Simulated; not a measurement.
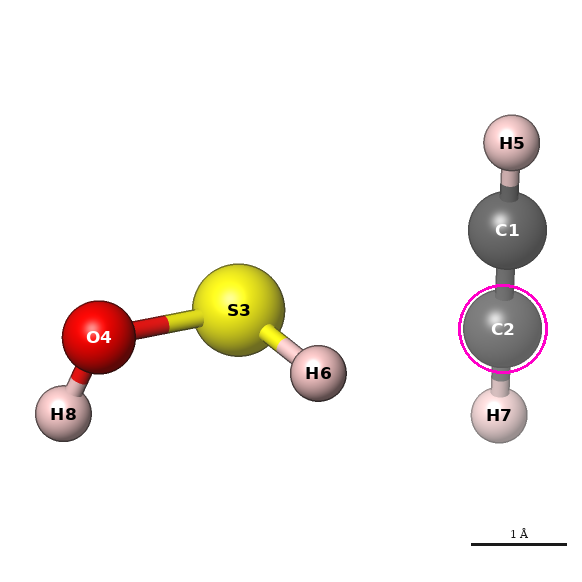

Orthographic view. Distant atoms are faded towards the background colour. The geometry was computed by an optimisation with PBE-D4/def2-SVP. No frequency run is at hand to confirm it as a minimum.

Which atoms are bonded to the circled atom?

Answer. The circled atom is C2; it is bonded to C1, H7.

Which atom is farthest from the viewer?

Answer. H7, 1.6 Å behind the mean position.

Which two atoms are farthest apart in space?

Answer. H5 and H8, 5.54 Å.

The run behind this (8 atoms in its input) took 30 s of wall time on 2 threads of Arm Neoverse V2. The host was shared with other jobs. The program was a development build.
